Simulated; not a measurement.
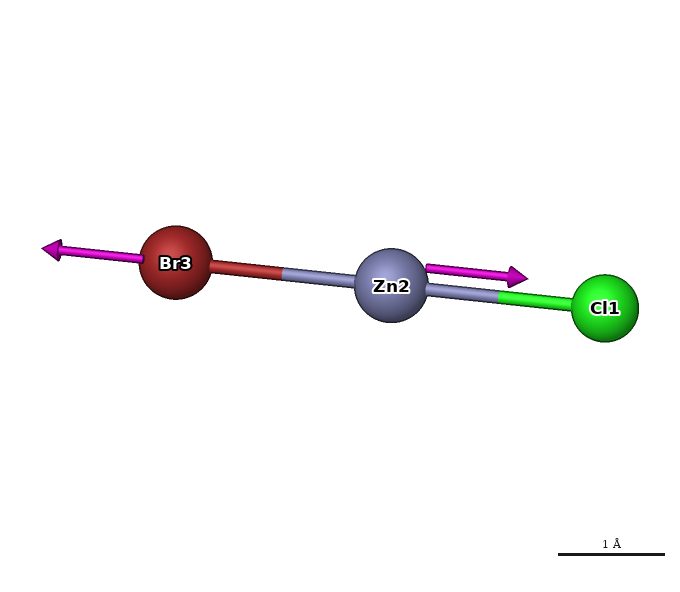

Arrows show the forces on the atoms, 0.5 Å of arrow for 1 eV/Å; forces under a tenth of the largest aren't drawn. Level of theory: PBE0-D4/def2-TZVP.

Q: Along which bond is the force strongest?

A: Zn2–Br3, now 2.108 Å: the forces push its atoms apart, so a first step downhill lengthens it.

List the force components in the frame of the picture (x right, y up, z towards the viewer), in eV/Å.

```tsv
atom	Fx	Fy	Fz
Cl1	0.00	0.00	0.00
Zn2	1.94	−0.21	0.47
Br3	−1.94	0.21	−0.47
```

Cost: the run behind this (3 atoms in its input) took 12 s on 4 threads (processor not recorded). The program was a development build.
